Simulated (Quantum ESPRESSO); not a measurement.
# Band gap under strain: Nb₂CS₂ MXene monolayer

Runs of a Nb₂CS₂ MXene monolayer, by PBEsol in Quantum ESPRESSO; each point is a run of its own.

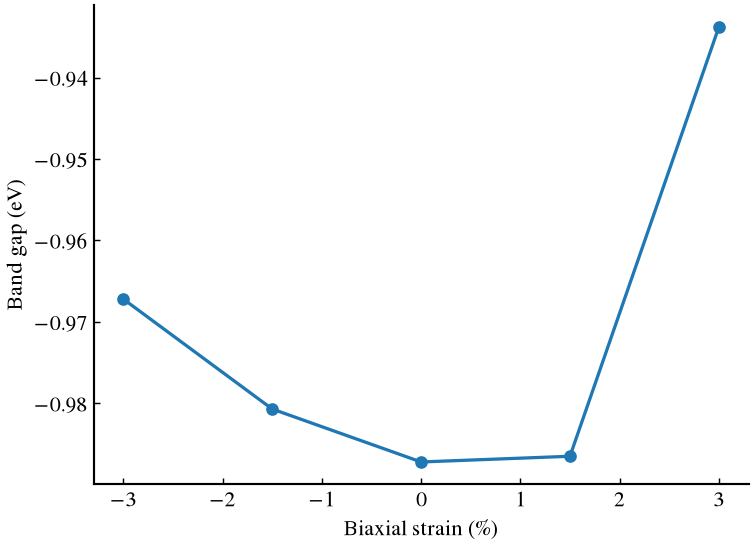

The gap is −0.99 eV in the starting cell, from which the strain counts, −0.97 eV at −3 % and −0.93 eV at +3 %. Among these cells the one at −1.5 % has the lowest energy, so the starting cell isn't quite the equilibrium of this functional. The gaps are taken between the mesh's k-points, so a finer mesh can make them a little smaller.

Values given without a source come from calculations.

Cost of the run (Quantum ESPRESSO, whole script of 5 runs, PBEsol, Nb2CS2, k-mesh 12×12×1, cutoff 40 Ry): 17 min of wall time on 2 MPI ranks of Arm Neoverse N1, shared host.

[This study's Quantum ESPRESSO runs used version 7.5.]
